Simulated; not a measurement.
## Single-point calculation, with input and output: EuCuO2 (part 1 of 2)

The run: single-point calculation of EuCuO2 (R-3m, 4 atoms in the cell). Method and program: DFT LDA+U, scalar-relativistic, plane waves, PAW, Ueff = 3 eV on Eu atom 2 f, spin-polarised.

The structure was built on a prototype by a generator; it need not be a known phase. It belongs to a series of runs on one base structure; here: random orbitals: harmonics, high filling. Figures and captions count atoms from 1; the log counts them from 0 in places.

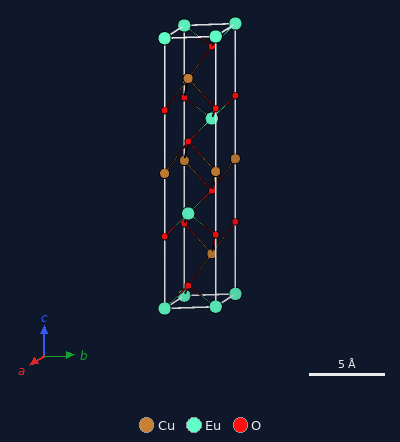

*The input geometry (ball-and-stick view of the cell 3 times as large as that of the calculation, set on its symmetry axes, seen slightly off an axis).*

Near neighbours in the crystal (not all of them lie inside the picture): Cu has 6 O at 2.74 Å; Eu has 6 O at 2.36 Å; O has 3 Cu at 2.74 Å and 3 Eu at 2.36 Å.

## Input file
```yaml
crystal:
  lattice:
    - [1.72837404, 0.99787722, 6.27465731]
    - [-1.72837404, 0.99787722, 6.27465731]
    - [0.0, -1.99575444, 6.27465731]
  atoms:
    - { symbol: Cu, position: [0.5, 0.5, 0.5] }
    - { symbol: Eu, position: [0.0, 0.0, 0.0], spin: 6.0 }
    - { symbol: O, position: [0.2667, 0.2667, 0.2667] }
    - { symbol: O, position: [0.7333, 0.7333, 0.7333] }
basis:
  ecutwfc: 420
  ecutrho_ratio: 4
kpoints:
  mp_grid: { grid: [6, 6, 6] }
hamiltonian:
  xc: lda
  hubbard:
    sites:
      - { site: 1, l: f, u_eff: 3.0, starting_ns: [{ spin: up, occupation_matrix: s1up }, { spin: down, occupation_matrix: s1down }] }
    occupation_matrices:
      s1up:
        matrix:
          - [0.97, 0.0, 0.0, 0.0, 0.0, 0.0, 0.0]
          - [0.0, 0.97, 0.0, 0.0, 0.0, 0.0, 0.0]
          - [0.0, 0.0, 0.97, 0.0, 0.0, 0.0, 0.0]
          - [0.0, 0.0, 0.0, 0.02, 0.0, 0.0, 0.0]
          - [0.0, 0.0, 0.0, 0.0, 0.97, 0.0, 0.0]
          - [0.0, 0.0, 0.0, 0.0, 0.0, 0.97, 0.0]
          - [0.0, 0.0, 0.0, 0.0, 0.0, 0.0, 0.97]
      s1down:
        matrix:
          - [0.02, 0.0, 0.0, 0.0, 0.0, 0.0, 0.0]
          - [0.0, 0.02, 0.0, 0.0, 0.0, 0.0, 0.0]
          - [0.0, 0.0, 0.02, 0.0, 0.0, 0.0, 0.0]
          - [0.0, 0.0, 0.0, 0.02, 0.0, 0.0, 0.0]
          - [0.0, 0.0, 0.0, 0.0, 0.02, 0.0, 0.0]
          - [0.0, 0.0, 0.0, 0.0, 0.0, 0.02, 0.0]
          - [0.0, 0.0, 0.0, 0.0, 0.0, 0.0, 0.02]
    ns_hold: { iters: 12 }
scf:
  occupations: { method: gaussian, width: 0.05 }
  lower_state_search: "off"
  max_iter: 150
output:
  forces: true
  stress: true
  eigenvalues: true
  populations: true
  hubbard: { sites: [{ site: 1, l: f }] }
  write_density: true
  write_potential: true
  elf: true
  volumetric_format: npy
magnetization:
  spin_polarized: true
```

Run on 4 threads of Arm Neoverse V1, 24 GiB of memory available, shared host.

Launch command:
```bash
dft run input.yaml --threads 4 --pin off --max-ram 6144MiB --backend cpu --events-out ev --progress --plain --runs-dir out
```

## What the program printed
```
Warning: crystal.symmetry: narrowed to the stabiliser of the occupation matrices — unitary ops 12 → 4; lowered by the specified shell (site 1, l: f); largest admitted image defect 2.2e-15, smallest excluded 7.1e-1 — at a splitting's scale: the group the occupation matrices' own texture admits
basis.fft_grid_basis auto: the FFT boxes are laid along the combinations [[1, -1, 0], [0, 1, 0], [0, -1, 1]] of the cell's own vectors, 3.457, 6.584 and 3.457 Å long. The dense box has 24×45×24 points. Along the cell's own vectors, as sized, it would have 45×45×45, 3.52 times as many. Of the 12 symmetry operations that the crystal satisfies within crystal.symmetry.tolerance (time reversal apart; of a slab, those that keep its plane) the dense box along the cell's own vectors carries 12, and the one as laid loses 8 of those. basis.fft_grid_basis: typed keeps the cell's own vectors: state it where this run's energies or levels are differenced outside the engine with another run's, or held beside a run that keeps those vectors. Those combinations have planes normal to reciprocal vector 3, as the cell's own vectors have. Each planar average written beside output.write_density, output.write_potential has a row for each plane of the box: 24. The volumetric files lie along those combinations, not along the cell's own vectors: a cube or XSF file states them, and fields.json those of NumPy files.
Cu: projections on atomic orbitals take those of the free atom [Ne] 3s2 3p6 3d10 4s1, of charge +0.00 (hamiltonian.pseudopotentials.projection_atoms); the dataset's partial waves leave at most 2.0e-6 of an orbital's norm unspanned inside its sphere
Eu: projections on atomic orbitals take those of the free atom [Kr 4d10] 4f7 5s2 5p6 5d0 6s2, of charge +0.00 (hamiltonian.pseudopotentials.projection_atoms); the dataset's partial waves leave at most 1.0e-3 of an orbital's norm unspanned inside its sphere
O: projections on atomic orbitals take those of the free atom [He] 2s2 2p4, of charge +0.00 (hamiltonian.pseudopotentials.projection_atoms); the dataset's partial waves leave at most 1.9e-8 of an orbital's norm unspanned inside its sphere
Engine: dft, aarch64-unknown-linux-gnu
Pseudopotentials: kind: paw
Pseudopotential: Cu, paw, valence charge 19, recommended cutoff 420 eV (normal), Cu.paw
Pseudopotential: Eu, paw, valence charge 17, recommended cutoff 420 eV (normal), Eu.paw
Pseudopotential: O, paw, valence charge 6, recommended cutoff 420 eV (normal), O.paw
Functional definition: SPW92
  exchange = slater_x
  correlation = pw_c
Crystal: 4 atoms, lattice volume = 64.932 Å³
Basis set: ecut = 420 eV, 1245 PW (Γ), FFT grids on a1−a2, a2, −a2+a3
Bands: 33, of which v1, the nominal top of the filled ones, is band 24 counted from 1 (23 counted from 0)
Symmetry: 4 space group operations
k-points: 68 of 216
Non-local potential: Cu, projectors of the file, l = 0: 3, l = 1: 2, l = 2: 3, l = 3: 1
Non-local potential: Eu, projectors of the file, l = 0: 3, l = 1: 2, l = 2: 2, l = 3: 3
Non-local potential: O, projectors of the file, l = 0: 2, l = 1: 2, l = 2: 1
PAW form: soft (Blöchl's): semilocal exchange-correlation on the pseudo side does not see the compensation charge
PAW frozen core: Cu, regenerated for the run's functional, and the local potential with it (the file was generated under x = pbe(κ = 0.804, μ = 0.2195149727645171), c = pbe(β = 0.06672455060314922))
PAW frozen core: Eu, regenerated for the run's functional, and the local potential with it (the file was generated under x = pbe(κ = 0.804, μ = 0.2195149727645171), c = pbe(β = 0.06672455060314922))
PAW frozen core: O, regenerated for the run's functional, and the local potential with it (the file was generated under x = pbe(κ = 0.804, μ = 0.2195149727645171), c = pbe(β = 0.06672455060314922))
PAW one-centre angular grid: Cu, 590 points (default); XC on 64 Gauss nodes
PAW one-centre angular grid: Eu, 590 points (default); XC on 64 Gauss nodes
PAW one-centre angular grid: O, 110 points (default); XC on 64 Gauss nodes
Initial density: superposition of atomic densities (chi_scale 0.1, normalization cell, long waves kept whole (reshape's long-wave potential 1.19 eV rms))
Starting moments: Σ|m| = 6 μB on 1 of 4 sites
Initial wavefunctions: pseudopotential atomic-orbital guess
Functional: x = slater, c = lda
SCF iter   1: F=—  HF=-16236.083395 eV  |F-HF|=—  |Δ(HF+E_count)|=         —  Δρ=2.29e-1 (↑1.18e-1 ↓2.29e-1)  dr2=8.77e1  dr2_m=5.99e0  M=4.113 μB ∫|m|=4.584 μB  β_m=0.30  ethr=3.10e-3  ⟨swp⟩=4.4  Hψ=15801  notcnv=0
preconditioner: auto → Kerker (q_TF=auto, 2.594 Å⁻¹)  [metal: Δε(μ)=0.003 eV  Ē_g=12.387 eV  σ=0.050 eV  W_gap=0.03  n_scr=22 (ndim 8)  ℏωp=28.4 eV  f_vac=0.000  D(μ)=10.05/eV (n_scr^D=148)]
spin=Collinear: Kerker preconditioning applied to the charge; magnetization (m = ρ↑ − ρ↓) channel mixes plain (no charge-response kernel on spin).
SCF iter   2: F=—  HF=-16234.591772 eV  |F-HF|=—  |Δ(HF+E_count)|=    1.49e0  Δρ=3.17e-1 (↑3.17e-1 ↓1.26e-1)  dr2=2.58e1  dr2_m=2.75e1  M=6.124 μB ∫|m|=7.229 μB  β_m=1.00  ethr=3.10e-3  ⟨swp⟩=4.5  Hψ=13251  notcnv=0  defer=351
SCF iter   3: F=—  HF=-16229.373284 eV  |F-HF|=—  |Δ(HF+E_count)|=    5.22e0  Δρ=4.38e-2 (↑4.38e-2 ↓3.90e-2)  dr2=3.95e0  dr2_m=6.01e-1  M=5.991 μB ∫|m|=6.246 μB  β_m=1.00  ethr=3.10e-3  ⟨swp⟩=4.1  Hψ=11108  notcnv=0  defer=215
SCF iter   4: F=—  HF=-16229.273941 eV  |F-HF|=—  |Δ(HF+E_count)|=   9.93e-2  Δρ=1.93e-2 (↑1.93e-2 ↓1.56e-2)  dr2=2.29e0  dr2_m=5.98e-3  M=5.991 μB ∫|m|=6.176 μB  β_m=0.30  ethr=3.10e-3  ⟨swp⟩=3.0  Hψ=8030  notcnv=0  defer=228
SCF iter   5: F=—  HF=-16230.400214 eV  |F-HF|=—  |Δ(HF+E_count)|=    1.13e0  Δρ=1.49e-2 (↑1.49e-2 ↓1.16e-2)  dr2=9.87e-1  dr2_m=6.11e-3  M=5.999 μB ∫|m|=6.171 μB  β_m=0.30  ethr=3.10e-3  ⟨swp⟩=2.7  Hψ=7352  notcnv=0  defer=225
Mixer restart at iter 5: flushing history
spin-set hold released at iteration 5 (site moments contracting): the magnetisation degrees of freedom join the quasi-Newton model from the next iteration; the mixer history was flushed
SCF iter   6: F=—  HF=-16230.879985 eV  |F-HF|=—  |Δ(HF+E_count)|=   4.80e-1  Δρ=8.49e-3 (↑8.26e-3 ↓8.49e-3)  dr2=4.67e-1  dr2_m=2.71e-3  M=6.000 μB ∫|m|=6.227 μB  β_m=0.65  ethr=2.06e-3  ⟨swp⟩=2.7  Hψ=7731  notcnv=0  defer=249
SCF iter   7: F=—  HF=-16231.456870 eV  |F-HF|=—  |Δ(HF+E_count)|=   5.77e-1  Δρ=1.81e-2 (↑1.81e-2 ↓7.63e-3)  dr2=4.69e-1  dr2_m=3.49e-2  M=5.999 μB ∫|m|=6.185 μB  β_m=0.54  ethr=9.74e-4  ⟨swp⟩=3.8  Hψ=9039  notcnv=0  defer=249
SCF iter   8: F=—  HF=-16231.352495 eV  |F-HF|=—  |Δ(HF+E_count)|=   1.04e-1  Δρ=1.21e-2 (↑1.21e-2 ↓2.38e-3)  dr2=9.35e-2  dr2_m=1.86e-2  M=6.001 μB ∫|m|=6.401 μB  β_m=0.77  ethr=9.74e-4  ⟨swp⟩=3.2  Hψ=8790  notcnv=0  defer=251
SCF iter   9: F=—  HF=-16231.365785 eV  |F-HF|=—  |Δ(HF+E_count)|=   1.33e-2  Δρ=1.23e-2 (↑1.23e-2 ↓5.47e-3)  dr2=1.92e-1  dr2_m=1.18e-2  M=6.000 μB ∫|m|=6.248 μB  β_m=0.58  ethr=1.95e-4  ⟨swp⟩=3.1  Hψ=8232  notcnv=0  defer=245
SCF iter  10: F=—  HF=-16231.343722 eV  |F-HF|=—  |Δ(HF+E_count)|=   2.21e-2  Δρ=8.19e-3 (↑8.19e-3 ↓1.11e-3)  dr2=7.53e-2  dr2_m=9.86e-3  M=6.000 μB ∫|m|=6.272 μB  β_m=0.54  ethr=1.95e-4  ⟨swp⟩=2.0  Hψ=7136  notcnv=0  defer=241
SCF iter  11: F=—  HF=-16231.344538 eV  |F-HF|=—  |Δ(HF+E_count)|=   8.16e-4  Δρ=9.57e-3 (↑9.57e-3 ↓1.44e-3)  dr2=8.64e-2  dr2_m=1.14e-2  M=6.000 μB ∫|m|=6.265 μB  β_m=0.49  ethr=1.57e-4  ⟨swp⟩=2.0  Hψ=4970  notcnv=0  defer=241
SCF iter  12: F=—  HF=-16231.336360 eV  |F-HF|=—  |Δ(HF+E_count)|=   8.18e-3  Δρ=3.29e-3 (↑3.29e-3 ↓3.86e-4)  dr2=1.10e-2  dr2_m=1.31e-3  M=6.000 μB ∫|m|=6.309 μB  β_m=0.38  ethr=1.57e-4  ⟨swp⟩=2.3  Hψ=5255  notcnv=0  defer=241
SCF iter  13: F=—  HF=-16231.335428 eV  |F-HF|=—  |Δ(HF+E_count)|=   9.32e-4  Δρ=1.18e-3 (↑1.18e-3 ↓2.30e-4)  dr2=6.70e-4  dr2_m=2.45e-4  M=6.000 μB ∫|m|=6.348 μB  β_m=0.38  ethr=2.29e-5  ⟨swp⟩=2.0  Hψ=4899  notcnv=0  defer=241
Mixer restart at iter 13: flushing history
SCF iter  14: F=—  HF=-16231.336333 eV  |F-HF|=—  |Δ(HF+E_count)|=         —  Δρ=2.05e-3 (↑2.05e-3 ↓2.44e-4)  dr2=2.64e-3  dr2_m=6.63e-4  M=6.000 μB ∫|m|=6.357 μB  β_m=0.38  ethr=1.40e-6  ⟨swp⟩=2.0  Hψ=5173  notcnv=0  defer=222
SCF iter  15: F=—  HF=-16231.364502 eV  |F-HF|=—  |Δ(HF+E_count)|=   2.82e-2  Δρ=1.24e-2 (↑1.24e-2 ↓3.46e-4)  dr2=1.15e-1  dr2_m=2.38e-2  M=6.000 μB ∫|m|=6.504 μB  β_m=0.54  ethr=1.40e-6  ⟨swp⟩=2.0  Hψ=7595  notcnv=0  defer=222  recentre
SCF iter  16: F=—  HF=-16231.379399 eV  |F-HF|=—  |Δ(HF+E_count)|=   1.49e-2  Δρ=2.60e-2 (↑2.60e-2 ↓2.37e-4)  dr2=5.12e-1  dr2_m=1.02e-1  M=6.002 μB ∫|m|=6.672 μB  β_m=0.20  ethr=1.40e-6  ⟨swp⟩=1.0  Hψ=4282  notcnv=0  defer=222
SCF iter  17: F=—  HF=-16231.387287 eV  |F-HF|=—  |Δ(HF+E_count)|=   7.89e-3  Δρ=2.54e-2 (↑2.54e-2 ↓7.06e-4)  dr2=5.06e-1  dr2_m=9.44e-2  M=6.001 μB ∫|m|=6.691 μB  β_m=0.33  ethr=1.40e-6  ⟨swp⟩=2.6  Hψ=8673  notcnv=0  defer=222
SCF iter  18: F=—  HF=-16231.401149 eV  |F-HF|=—  |Δ(HF+E_count)|=   1.39e-2  Δρ=2.79e-2 (↑2.79e-2 ↓5.18e-4)  dr2=6.26e-1  dr2_m=1.15e-1  M=6.001 μB ∫|m|=6.790 μB  β_m=0.23  ethr=1.40e-6  ⟨swp⟩=3.1  Hψ=10323  notcnv=0  defer=222
SCF iter  19: F=—  HF=-16231.389561 eV  |F-HF|=—  |Δ(HF+E_count)|=   1.16e-2  Δρ=9.89e-4 (↑9.89e-4 ↓5.14e-4)  dr2=4.41e-3  dr2_m=1.07e-4  M=6.000 μB ∫|m|=6.515 μB  β_m=0.31  ethr=1.40e-6  ⟨swp⟩=2.2  Hψ=9299  notcnv=0  defer=208
SCF iter  20: F=—  HF=-16231.389964 eV  |F-HF|=—  |Δ(HF+E_count)|=   4.03e-4  Δρ=3.18e-3 (↑3.18e-3 ↓3.86e-4)  dr2=1.38e-2  dr2_m=1.41e-3  M=6.000 μB ∫|m|=6.540 μB  β_m=0.29  ethr=1.40e-6  ⟨swp⟩=2.0  Hψ=5909  notcnv=0  defer=208  recentre
SCF iter  21: F=—  HF=-16231.390515 eV  |F-HF|=—  |Δ(HF+E_count)|=   5.51e-4  Δρ=1.16e-3 (↑1.16e-3 ↓1.94e-4)  dr2=6.28e-4  dr2_m=2.21e-4  M=6.000 μB ∫|m|=6.493 μB  β_m=0.55  ethr=1.40e-6  ⟨swp⟩=2.1  Hψ=7611  notcnv=0  defer=208
SCF iter  22: F=—  HF=-16231.392162 eV  |F-HF|=—  |Δ(HF+E_count)|=   1.65e-3  Δρ=3.53e-3 (↑3.53e-3 ↓3.52e-4)  dr2=1.13e-2  dr2_m=1.62e-3  M=6.000 μB ∫|m|=6.454 μB  β_m=0.29  ethr=1.31e-6  ⟨swp⟩=2.0  Hψ=7260  notcnv=0  defer=208  recentre
SCF iter  23: F=—  HF=-16231.391763 eV  |F-HF|=—  |Δ(HF+E_count)|=   3.99e-4  Δρ=1.16e-3 (↑1.16e-3 ↓8.61e-5)  dr2=9.93e-4  dr2_m=1.95e-4  M=6.000 μB ∫|m|=6.488 μB  β_m=0.21  ethr=1.31e-6  ⟨swp⟩=2.7  Hψ=5967  notcnv=0  defer=208
SCF iter  24: F=—  HF=-16231.393105 eV  |F-HF|=—  |Δ(HF+E_count)|=   1.34e-3  Δρ=8.01e-4 (↑8.01e-4 ↓2.17e-4)  dr2=3.13e-4  dr2_m=7.65e-5  M=6.000 μB ∫|m|=6.504 μB  β_m=0.71  ethr=1.31e-6  ⟨swp⟩=2.3  Hψ=5634  notcnv=0  defer=208
SCF iter  25: F=—  HF=-16231.394327 eV  |F-HF|=—  |Δ(HF+E_count)|=   1.22e-3  Δρ=1.83e-3 (↑1.83e-3 ↓3.75e-4)  dr2=3.04e-3  dr2_m=3.79e-4  M=6.000 μB ∫|m|=6.479 μB  β_m=0.16  ethr=6.52e-7  ⟨swp⟩=2.0  Hψ=7553  notcnv=0  defer=208  recentre
SCF iter  26: F=—  HF=-16231.393863 eV  |F-HF|=—  |Δ(HF+E_count)|=   4.64e-4  Δρ=5.21e-4 (↑5.21e-4 ↓4.05e-5)  dr2=1.41e-4  dr2_m=4.12e-5  M=6.000 μB ∫|m|=6.496 μB  β_m=0.50  ethr=6.52e-7  ⟨swp⟩=2.2  Hψ=7299  notcnv=0  defer=208
SCF iter  27: F=—  HF=-16231.395520 eV  |F-HF|=—  |Δ(HF+E_count)|=   1.66e-3  Δρ=1.46e-3 (↑1.46e-3 ↓4.90e-5)  dr2=1.61e-3  dr2_m=3.05e-4  M=6.000 μB ∫|m|=6.483 μB  β_m=0.39  ethr=2.94e-7  ⟨swp⟩=2.0  Hψ=6193  notcnv=0  defer=208  recentre
SCF iter  28: F=—  HF=-16231.395922 eV  |F-HF|=—  |Δ(HF+E_count)|=   4.02e-4  Δρ=1.52e-3 (↑1.52e-3 ↓1.17e-4)  dr2=1.76e-3  dr2_m=3.21e-4  M=6.000 μB ∫|m|=6.483 μB  β_m=0.11  ethr=2.94e-7  ⟨swp⟩=1.0  Hψ=4308  notcnv=0  defer=208
SCF iter  29: F=—  HF=-16231.397468 eV  |F-HF|=—  |Δ(HF+E_count)|=   1.55e-3  Δρ=2.03e-3 (↑2.03e-3 ↓9.94e-5)  dr2=2.94e-3  dr2_m=6.03e-4  M=6.000 μB ∫|m|=6.476 μB  β_m=0.10  ethr=2.94e-7  ⟨swp⟩=2.0  Hψ=7182  notcnv=0  defer=208
SCF iter  30: F=—  HF=-16231.399676 eV  |F-HF|=—  |Δ(HF+E_count)|=   2.21e-3  Δρ=4.44e-3 (↑4.44e-3 ↓1.55e-4)  dr2=1.53e-2  dr2_m=2.88e-3  M=6.000 μB ∫|m|=6.447 μB  β_m=0.07  ethr=2.94e-7  ⟨swp⟩=2.0  Hψ=7288  notcnv=0  defer=208  recentre
SCF iter  31: F=—  HF=-16231.400071 eV  |F-HF|=—  |Δ(HF+E_count)|=   3.95e-4  Δρ=5.01e-3 (↑5.01e-3 ↓1.17e-4)  dr2=1.71e-2  dr2_m=3.77e-3  M=6.000 μB ∫|m|=6.437 μB  β_m=0.05  ethr=2.94e-7  ⟨swp⟩=2.2  Hψ=7568  notcnv=0  defer=208
SCF iter  32: F=—  HF=-16231.400547 eV  |F-HF|=—  |Δ(HF+E_count)|=   4.76e-4  Δρ=2.31e-3 (↑2.31e-3 ↓6.19e-4)  dr2=1.99e-3  dr2_m=8.43e-4  M=6.000 μB ∫|m|=6.497 μB  β_m=0.19  ethr=2.94e-7  ⟨swp⟩=2.1  Hψ=8461  notcnv=0  defer=208
SCF iter  33: F=—  HF=-16231.401774 eV  |F-HF|=—  |Δ(HF+E_count)|=   1.23e-3  Δρ=1.08e-2 (↑1.08e-2 ↓6.26e-4)  dr2=7.32e-2  dr2_m=1.72e-2  M=6.000 μB ∫|m|=6.373 μB  β_m=0.30  ethr=2.94e-7  ⟨swp⟩=2.5  Hψ=9054  notcnv=0  defer=209  recentre
SCF iter  34: F=—  HF=-16231.396064 eV  |F-HF|=—  |Δ(HF+E_count)|=   5.71e-3  Δρ=7.36e-4 (↑7.36e-4 ↓1.04e-4)  dr2=4.73e-4  dr2_m=7.96e-5  M=6.000 μB ∫|m|=6.510 μB  β_m=0.65  ethr=2.94e-7  ⟨swp⟩=3.1  Hψ=10444  notcnv=0  defer=209
SCF iter  35: F=—  HF=-16231.403019 eV  |F-HF|=—  |Δ(HF+E_count)|=   6.95e-3  Δρ=6.52e-3 (↑6.52e-3 ↓2.75e-4)  dr2=3.01e-2  dr2_m=6.61e-3  M=6.000 μB ∫|m|=6.418 μB  β_m=0.82  ethr=2.94e-7  ⟨swp⟩=2.7  Hψ=9306  notcnv=0  defer=209  recentre
SCF iter  36: F=—  HF=-16231.399386 eV  |F-HF|=—  |Δ(HF+E_count)|=   3.63e-3  Δρ=2.04e-3 (↑2.04e-3 ↓3.86e-4)  dr2=2.78e-3  dr2_m=6.70e-4  M=6.000 μB ∫|m|=6.525 μB  β_m=0.22  ethr=2.94e-7  ⟨swp⟩=2.5  Hψ=8957  notcnv=0  defer=208
SCF iter  37: F=—  HF=-16231.403065 eV  |F-HF|=—  |Δ(HF+E_count)|=   3.68e-3  Δρ=1.80e-3 (↑1.80e-3 ↓1.73e-4)  dr2=2.19e-3  dr2_m=4.36e-4  M=6.000 μB ∫|m|=6.481 μB  β_m=0.94  ethr=2.94e-7  ⟨swp⟩=2.3  Hψ=8573  notcnv=0  defer=208
SCF iter  38: F=—  HF=-16231.407872 eV  |F-HF|=—  |Δ(HF+E_count)|=   4.81e-3  Δρ=7.68e-4 (↑7.68e-4 ↓2.64e-4)  dr2=2.54e-4  dr2_m=9.16e-5  M=6.000 μB ∫|m|=6.496 μB  β_m=0.97  ethr=2.94e-7  ⟨swp⟩=2.2  Hψ=8100  notcnv=0  defer=208
SCF iter  39: F=—  HF=-16231.408430 eV  |F-HF|=—  |Δ(HF+E_count)|=   5.58e-4  Δρ=4.53e-3 (↑4.53e-3 ↓2.07e-4)  dr2=1.55e-2  dr2_m=2.90e-3  M=6.000 μB ∫|m|=6.557 μB  β_m=0.99  ethr=2.94e-7  ⟨swp⟩=2.1  Hψ=7228  notcnv=0  defer=208  recentre
SCF iter  40: F=—  HF=-16231.410337 eV  |F-HF|=—  |Δ(HF+E_count)|=   1.91e-3  Δρ=1.62e-3 (↑1.62e-3 ↓2.05e-4)  dr2=1.93e-3  dr2_m=4.04e-4  M=6.000 μB ∫|m|=6.479 μB  β_m=0.14  ethr=2.94e-7  ⟨swp⟩=2.0  Hψ=7527  notcnv=0  defer=208
SCF iter  41: F=—  HF=-16231.414489 eV  |F-HF|=—  |Δ(HF+E_count)|=   4.15e-3  Δρ=3.20e-3 (↑3.20e-3 ↓1.25e-4)  dr2=7.36e-3  dr2_m=1.48e-3  M=6.000 μB ∫|m|=6.538 μB  β_m=0.04  ethr=2.94e-7  ⟨swp⟩=2.0  Hψ=7702  notcnv=0  defer=208  recentre
```

Timing: the run behind this (4 atoms in its input) took 2 min of wall time on 4 threads of Arm Neoverse V1. The machine was shared, so the time is rough. The program was a development build.
